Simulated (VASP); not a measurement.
**GaN in VASP: how settings move the PBE single point**

The PBE single point of GaN built on the zincblende prototype, under +3.0 % strain along z alone is repeated with altered inputs. Which of them can be trusted?

Program: VASP 6.6.1. PAW datasets, plane waves. Computed at 0 K without zero-point motion; spin polarisation is off.

## (1) The cell

The cell comes from an earlier relaxation with r2SCAN in another program, then strained, with the atoms relaxed again.

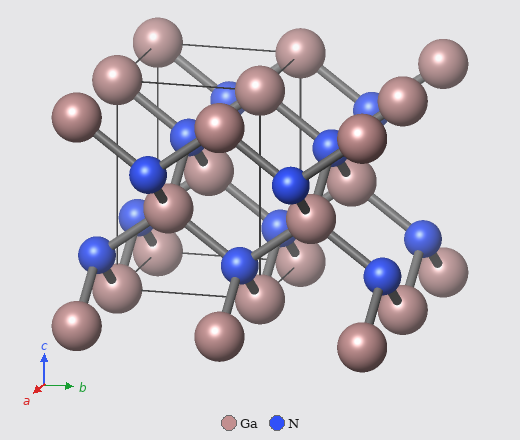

View slightly off an axis; gallium pink, nitrogen blue. 2×2×1 conventional cells are drawn.

The structure in full:

```
CELL_PARAMETERS angstrom
0.00000 2.24895 2.31642
2.24895 0.00000 2.31642
2.24895 2.24895 0.00000
ATOMIC_POSITIONS crystal
Ga 0.00000 0.00000 0.00000
N 0.25000 0.25000 0.25000
```

## (2) Baseline

The input, INCAR:

```
ENCUT = 520.000000
SIGMA = 0.020000
EDIFF = 1.00e-07
GGA = PE
PREC = Accurate
IBRION = -1
ISIF = 2
ISMEAR = -1
NBANDS = 16
NELM = 120
NSW = 0
LASPH = .TRUE.
LCHARG = .FALSE.
LWAVE = .FALSE.
LREAL = .FALSE.
```

The input, KPOINTS:

```
KPOINTS created by Atomic Simulation Environment
0
Gamma
10 10 10
0 0 0
```

The input, POSCAR:

```
Ga N
 1.0000000000000000
     0.0000000000000000    2.2489525411000000    2.3164211173000000
     2.2489525411000000    0.0000000000000000    2.3164211173000000
     2.2489525411000000    2.2489525411000000    0.0000000000000000
 Ga  N
   1   1
Cartesian
  0.0000000000000000  0.0000000000000000  0.0000000000000000
  1.1244762705500000  1.1244762705500000  1.1582105586500002
```

A file KPOINTS_OPT adds named points for the levels; it doesn't enter the self-consistent loop.

Potentials: the recommended PBE PAW datasets, 18 valence electrons.

Run with:

```bash
mpirun -np 1 vasp_std
```

The closing lines of the self-consistent loop in OSZICAR:

```text
DAV:  12    -0.121478061698E+02   -0.49997E-05   -0.29076E-05  3824   0.490E-02    0.848E-03
DAV:  13    -0.121478059822E+02    0.18764E-06   -0.61837E-07  4152   0.126E-02    0.253E-03
DAV:  14    -0.121478059066E+02    0.75558E-07   -0.45786E-08  2856   0.266E-03
   1 F= -.12147806E+02 E0= -.12147806E+02  d E =-.120275E-11
```

It took 19 s on 1 MPI rank of Intel Xeon Platinum 8488C, shared host; peak memory 0.16 GiB.

It gives: energy (σ→0) -12.1478 eV, pressure 0.72 GPa, gap on the mesh 1.52 eV.

## (3) Altered input 1

INCAR, as its differences from that of step 2:

```diff
@@ -3,3 +3,2 @@
 EDIFF = 1.00e-07
-GGA = PE
 PREC = Accurate
@@ -15 +14,3 @@
 LREAL = .FALSE.
+NELMIN = 4
+METAGGA = TPSS
```

KPOINTS is that of step 2.

POSCAR is that of step 2.

Run with:

```bash
mpirun -np 1 vasp_std
```

Standard output, without the iteration lines:

```text
POSCAR found type information on POSCAR GaN
 POSCAR found :  2 types and       2 ions
 -----------------------------------------------------------------------------
|                                                                             |
|                                                                             |
|     You enforced a specific xc type in the INCAR file but a different       |
|     I HOPE YOU KNOW WHAT YOU ARE DOING!                                     |
|                                                                             |
 -----------------------------------------------------------------------------

 LDA part: xc-table for (None), standard interpolation
 POSCAR, INCAR and KPOINTS ok, starting setup
 FFT: planning ... GRIDC
 FFT: planning ... GRID_SOFT
 FFT: planning ... GRID
 WAVECAR not read
 entering main loop
```

OSZICAR:

```text
N       E                     dE             d eps       ncg     rms          rms(c)
DAV:   1     0.729903687539E+02    0.72990E+02   -0.94026E+03  3680   0.201E+03
DAV:   2    -0.138344379084E+02   -0.86825E+02   -0.81604E+02  3744   0.330E+02
DAV:   3    -0.194776080610E+02   -0.56432E+01   -0.56169E+01  4064   0.748E+01
DAV:   4    -0.195365391178E+02   -0.58931E-01   -0.58923E-01  3960   0.888E+00
DAV:   5    -0.195372743496E+02   -0.73523E-03   -0.73522E-03  4200   0.892E-01    0.640E+00
DAV:   6    -0.224572158575E+02   -0.29199E+01   -0.57949E+00  3784   0.323E+01    0.408E+00
DAV:   7    -0.219941468451E+02    0.46307E+00   -0.10272E+00  5200   0.134E+01    0.131E+00
DAV:   8    -0.220096377346E+02   -0.15491E-01   -0.27493E-01  3752   0.478E+00    0.929E-01
DAV:   9    -0.220063336106E+02    0.33041E-02   -0.21694E-02  4560   0.254E+00    0.398E-01
DAV:  10    -0.220045751870E+02    0.17584E-02   -0.40997E-03  4224   0.562E-01    0.182E-01
DAV:  11    -0.220045676413E+02    0.75457E-05   -0.10217E-03  4080   0.268E-01    0.251E-02
DAV:  12    -0.220046078083E+02   -0.40167E-04   -0.20066E-04  5040   0.163E-01    0.322E-02
DAV:  13    -0.220045950028E+02    0.12805E-04   -0.52989E-05  4464   0.956E-02    0.858E-03
DAV:  14    -0.220045964716E+02   -0.14688E-05   -0.32340E-06  3896   0.177E-02    0.212E-03
DAV:  15    -0.220045965750E+02   -0.10336E-06   -0.24808E-07  3624   0.544E-03    0.245E-04
DAV:  16    -0.220045966191E+02   -0.44132E-07   -0.23869E-08  1904   0.180E-03
   1 F= -.22004597E+02 E0= -.22004597E+02  d E =-.569901E-13
```

OUTCAR, selected sections:

```text
k-points           NKPTS =    102   k-points in BZ     NKDIM =    102   number of bands    NBANDS=     16

   NELECT =      18.0000    total number of electrons

   dimension x,y,z NGX =    24 NGY =   24 NGZ =   24
   dimension x,y,z NGXF=    48 NGYF=   48 NGZF=   48

  energy-cutoff  :      520.00
  volume of cell :       23.43
      direct lattice vectors                 reciprocal lattice vectors
     0.000000000  2.248952541  2.316421117    -0.222325723  0.222325723  0.215850217
     2.248952541  0.000000000  2.316421117     0.222325723 -0.222325723  0.215850217
     2.248952541  2.248952541  0.000000000     0.222325723  0.222325723 -0.215850217

 k-points in reciprocal lattice and weights: KPOINTS created by Atomic Simulation Env
   0.00000000  0.00000000  0.00000000       0.001
   0.10000000 -0.00000000  0.00000000       0.008
   0.20000000 -0.00000000  0.00000000       0.008
   0.30000000 -0.00000000  0.00000000       0.008
   0.40000000 -0.00000000  0.00000000       0.008
   0.50000000 -0.00000000  0.00000000       0.004
   0.10000000  0.10000000  0.00000000       0.002
   0.20000000  0.10000000  0.00000000       0.008
[... 94 more k-points ...]

 E-fermi :   5.4985

 k-point     1 :       0.0000    0.0000    0.0000
  band No.  band energies     occupation
      1     -11.1737      2.00000
      2      -8.5157      2.00000
      3      -8.4844      2.00000
      4      -8.4844      2.00000
      5      -8.1874      2.00000
      6      -8.1865      2.00000
      7       4.8719      2.00000
      8       5.0117      2.00000
      9       5.0117      2.00000
     10       6.4690      0.00000
     11      15.3761      0.00000
     12      15.3762      0.00000
     13      15.4634      0.00000
     14      22.2113      0.00000
     15      23.0844      0.00000
     16      24.0553      0.00000

 k-point     2 :       0.1000   -0.0000    0.0000
  band No.  band energies     occupation
      1     -11.0663      2.00000
      2      -8.4970      2.00000
      3      -8.4715      2.00000
      4      -8.4529      2.00000
      5      -8.1893      2.00000
      6      -8.1869      2.00000
      7       3.8152      2.00000
      8       4.8101      2.00000
      9       4.9147      2.00000
     10       7.3894      0.00000
     11      14.8407      0.00000
     12      15.5541      0.00000
     13      15.5900      0.00000
     14      21.8702      0.00000
     15      22.5768      0.00000
     16      22.8178      0.00000

 k-point     3 :       0.2000   -0.0000    0.0000
  band No.  band energies     occupation
      1     -10.7929      2.00000
      2      -8.4630      2.00000
      3      -8.4413      2.00000
      4      -8.3060      2.00000
      5      -8.1902      2.00000
      6      -8.1826      2.00000
      7       2.0144      2.00000
      8       4.5362      2.00000
      9       4.6762      2.00000
     10       8.5003      0.00000
     11      13.9867      0.00000
     12      15.7739      0.00000
     13      15.8738      0.00000
     14      20.9698      0.00000
     15      21.7707      0.00000
     16      21.9516      0.00000

[... the tables of k-points 4 to 102 left out ...]

  Total       -0.0567140     -0.0567140     -0.6005961      0.0000000      0.0000000     -0.0000000
  in kB       -3.8778656     -3.8778656    -41.0662432      0.0000000      0.0000000     -0.0000000
  external PRESSURE =     -16.2739915 kB  Pullay stress =       0.0000000 kB

 POSITION                                       TOTAL-FORCE (eV/Angst)
 -----------------------------------------------------------------------------------
      0.00000      0.00000      0.00000         0.000000      0.000000      0.000000
      1.12448      1.12448      1.15821        -0.000000     -0.000000     -0.000000
 -----------------------------------------------------------------------------------
    total drift:                               -0.000029     -0.000029      0.000013

  FREE ENERGIE OF THE ION-ELECTRON SYSTEM (eV)
  ---------------------------------------------------
  free  energy   TOTEN  =       -22.0045966191 eV

  energy  without entropy=      -22.0045966191  energy(sigma->0) =      -22.00459662
```

It took 79 s on 1 MPI rank of Intel Xeon Platinum 8488C, shared host; peak memory 0.17 GiB.

Changed: NELMIN = 4, METAGGA = TPSS. VASP runs to the end. Its total energy is on another scale than the reference's; the pressure goes from 0.7 to -1.6 GPa, the gap on the mesh goes from 1.52 to 1.46 eV. The functional is now TPSS, on datasets made with PBE.

## (4) Altered input 2

The input, INCAR:

```
ENCUT = 520.000000
SIGMA = 0.020000
EDIFF = 1.00e-07
PREC = Accurate
IBRION = -1
ISIF = 2
ISMEAR = -1
NBANDS = 16
NSW = 0
LASPH = .TRUE.
LCHARG = .FALSE.
LWAVE = .FALSE.
METAGGA = TPSS
LREAL = Auto
NELMDL = -12
NELM = 93
```

KPOINTS is that of step 2.

POSCAR is that of step 2.

Run with:

```bash
mpirun -np 1 vasp_std
```

Standard output, without the iteration lines:

```text
POSCAR found type information on POSCAR GaN
 POSCAR found :  2 types and       2 ions
 -----------------------------------------------------------------------------
|                                                                             |
|                                                                             |
|     You have a (more or less) 'small supercell' and for smaller cells       |
|     it is recommended to use the reciprocal-space projection scheme!        |
|     The real-space optimization is not efficient for small cells and it     |
|     is also less accurate ...                                               |
|     Therefore, set LREAL=.FALSE. in the INCAR file.                         |
|                                                                             |
 -----------------------------------------------------------------------------

 -----------------------------------------------------------------------------
|                                                                             |
|                                                                             |
|     You enforced a specific xc type in the INCAR file but a different       |
|     I HOPE YOU KNOW WHAT YOU ARE DOING!                                     |
|                                                                             |
 -----------------------------------------------------------------------------

 LDA part: xc-table for (None), standard interpolation
 POSCAR, INCAR and KPOINTS ok, starting setup
 FFT: planning ... GRIDC
 FFT: planning ... GRID_SOFT
 FFT: planning ... GRID
 WAVECAR not read
 entering main loop
```

OSZICAR:

```text
N       E                     dE             d eps       ncg     rms          rms(c)
DAV:   1     0.729897784026E+02    0.72990E+02   -0.94026E+03  3680   0.201E+03
DAV:   2    -0.138350862752E+02   -0.86825E+02   -0.81603E+02  3744   0.331E+02
DAV:   3    -0.194781547438E+02   -0.56431E+01   -0.56168E+01  4064   0.748E+01
DAV:   4    -0.195370830959E+02   -0.58928E-01   -0.58920E-01  3960   0.888E+00
DAV:   5    -0.195378182770E+02   -0.73518E-03   -0.73517E-03  4200   0.892E-01
DAV:   6    -0.195378437501E+02   -0.25473E-04   -0.25473E-04  4400   0.152E-01
DAV:   7    -0.195378443192E+02   -0.56908E-06   -0.56903E-06  4256   0.176E-02
DAV:   8    -0.195378443469E+02   -0.27771E-07   -0.27786E-07  3648   0.356E-03
DAV:   9    -0.195378443482E+02   -0.12260E-08   -0.12223E-08  3160   0.835E-04
DAV:  10    -0.195378443484E+02   -0.19918E-09   -0.19884E-09  2800   0.406E-04
DAV:  11    -0.195378443484E+02   -0.54570E-10   -0.72256E-10  2624   0.222E-04
DAV:  12    -0.195378443484E+02   -0.25466E-10   -0.26717E-10  2424   0.145E-04    0.639E+00
DAV:  13    -0.224575185049E+02   -0.29197E+01   -0.57844E+00  3776   0.323E+01    0.408E+00
DAV:  14    -0.219943719066E+02    0.46315E+00   -0.10284E+00  5192   0.134E+01    0.131E+00
DAV:  15    -0.220102556627E+02   -0.15884E-01   -0.27522E-01  3736   0.477E+00    0.930E-01
DAV:  16    -0.220069822184E+02    0.32734E-02   -0.21448E-02  4488   0.253E+00    0.400E-01
DAV:  17    -0.220051503293E+02    0.18319E-02   -0.42264E-03  4200   0.573E-01    0.181E-01
DAV:  18    -0.220051585682E+02   -0.82389E-05   -0.10048E-03  4056   0.264E-01    0.262E-02
DAV:  19    -0.220051968303E+02   -0.38262E-04   -0.20920E-04  4928   0.169E-01    0.329E-02
DAV:  20    -0.220051834887E+02    0.13342E-04   -0.56175E-05  4464   0.983E-02    0.880E-03
DAV:  21    -0.220051850051E+02   -0.15164E-05   -0.33695E-06  3840   0.178E-02    0.210E-03
DAV:  22    -0.220051851144E+02   -0.10930E-06   -0.23848E-07  3560   0.532E-03    0.274E-04
DAV:  23    -0.220051851630E+02   -0.48563E-07   -0.23683E-08  1848   0.186E-03
   1 F= -.22005185E+02 E0= -.22005185E+02  d E =-.574477E-13
```

Parts of OUTCAR:

```text
k-points           NKPTS =    102   k-points in BZ     NKDIM =    102   number of bands    NBANDS=     16

   NELECT =      18.0000    total number of electrons

   dimension x,y,z NGX =    24 NGY =   24 NGZ =   24
   dimension x,y,z NGXF=    48 NGYF=   48 NGZF=   48

  energy-cutoff  :      520.00
  volume of cell :       23.43
      direct lattice vectors                 reciprocal lattice vectors
     0.000000000  2.248952541  2.316421117    -0.222325723  0.222325723  0.215850217
     2.248952541  0.000000000  2.316421117     0.222325723 -0.222325723  0.215850217
     2.248952541  2.248952541  0.000000000     0.222325723  0.222325723 -0.215850217

 k-points in reciprocal lattice and weights: KPOINTS created by Atomic Simulation Env
   0.00000000  0.00000000  0.00000000       0.001
   0.10000000 -0.00000000  0.00000000       0.008
   0.20000000 -0.00000000  0.00000000       0.008
   0.30000000 -0.00000000  0.00000000       0.008
   0.40000000 -0.00000000  0.00000000       0.008
   0.50000000 -0.00000000  0.00000000       0.004
   0.10000000  0.10000000  0.00000000       0.002
   0.20000000  0.10000000  0.00000000       0.008
[... 94 more k-points ...]

 E-fermi :   5.4984

 k-point     1 :       0.0000    0.0000    0.0000
  band No.  band energies     occupation
      1     -11.1739      2.00000
      2      -8.5157      2.00000
      3      -8.4843      2.00000
      4      -8.4843      2.00000
      5      -8.1873      2.00000
      6      -8.1864      2.00000
      7       4.8720      2.00000
      8       5.0117      2.00000
      9       5.0117      2.00000
     10       6.4690      0.00000
     11      15.3764      0.00000
     12      15.3764      0.00000
     13      15.4637      0.00000
     14      22.2114      0.00000
     15      23.0845      0.00000
     16      24.0553      0.00000

 k-point     2 :       0.1000   -0.0000    0.0000
  band No.  band energies     occupation
      1     -11.0665      2.00000
      2      -8.4970      2.00000
      3      -8.4714      2.00000
      4      -8.4529      2.00000
      5      -8.1892      2.00000
      6      -8.1868      2.00000
      7       3.8152      2.00000
      8       4.8102      2.00000
      9       4.9148      2.00000
     10       7.3894      0.00000
     11      14.8408      0.00000
     12      15.5544      0.00000
     13      15.5903      0.00000
     14      21.8702      0.00000
     15      22.5768      0.00000
     16      22.8178      0.00000

 k-point     3 :       0.2000   -0.0000    0.0000
  band No.  band energies     occupation
      1     -10.7931      2.00000
      2      -8.4629      2.00000
      3      -8.4413      2.00000
      4      -8.3059      2.00000
      5      -8.1902      2.00000
      6      -8.1826      2.00000
      7       2.0144      2.00000
      8       4.5362      2.00000
      9       4.6762      2.00000
     10       8.5002      0.00000
     11      13.9868      0.00000
     12      15.7741      0.00000
     13      15.8741      0.00000
     14      20.9698      0.00000
     15      21.7708      0.00000
     16      21.9517      0.00000

[... the tables of k-points 4 to 102 left out ...]

  Total       -0.0569213     -0.0569213     -0.6017229      0.0000000      0.0000000      0.0000000
  in kB       -3.8920421     -3.8920421    -41.1432884      0.0000000      0.0000000      0.0000000
  external PRESSURE =     -16.3091242 kB  Pullay stress =       0.0000000 kB

 POSITION                                       TOTAL-FORCE (eV/Angst)
 -----------------------------------------------------------------------------------
      0.00000      0.00000      0.00000        -0.000000     -0.000000      0.000000
      1.12448      1.12448      1.15821         0.000000      0.000000     -0.000000
 -----------------------------------------------------------------------------------
    total drift:                               -0.000029     -0.000029      0.000013

  FREE ENERGIE OF THE ION-ELECTRON SYSTEM (eV)
  ---------------------------------------------------
  free  energy   TOTEN  =       -22.0051851630 eV

  energy  without entropy=      -22.0051851630  energy(sigma->0) =      -22.00518516
```

It took 2.2 min on 1 MPI rank of Intel Xeon Platinum 8488C, shared host; peak memory 0.16 GiB.

Changed: METAGGA = TPSS, LREAL = Auto, NELMDL = -12, NELM = 93. The run ends normally. Its total energy is on another scale than the reference's; the pressure goes from 0.7 to -1.6 GPa, the gap on the mesh goes from 1.52 to 1.46 eV. The functional is now TPSS, on datasets made with PBE.

[end of part 1 of 2]
